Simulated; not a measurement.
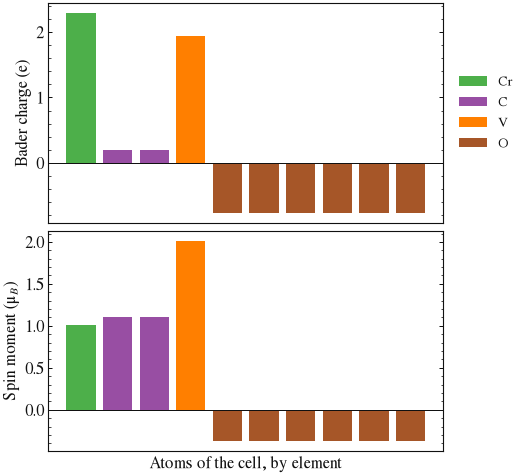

Bader charges of the atoms (positive: electrons lost), with their spin moments below. System: VCrC$_{2}$O$_{6}$, space group R-3 (No. 148), 10 atoms in the cell. DFT with r2SCAN, PAW plane waves, Ueff = 6.26 eV on Cr d; Ueff = 2.25 eV on V d; intersite V = 1.13 eV between Cr d and O p, spin-polarised, 5×5×5 k mesh, 500 eV cutoff, Fermi-Dirac smearing of 0.029 eV.

The Bader charges are Cr +2.29 e, V +1.94 e, C +0.19 e and O −0.77 e. Summed over the cell, Cr gives up most (2.3 e) and O takes most (4.6 e). The largest moments sit on V, up to 2.0 μB; the cell's net moment is 3.0 μB.

This magnetic state lies 15 meV an atom above the lowest one found. The structure was built from a prototype or by substitution, so it need not be a known phase. The atoms aren't at rest in this cell (largest force 7.8 eV/Å), so the relaxed material can differ. The cell is at 67 GPa in this functional.

Timing: the run behind this (10 atoms in its input) took 1.8 min of wall time on 2 threads (processor not recorded). The program was a development build.
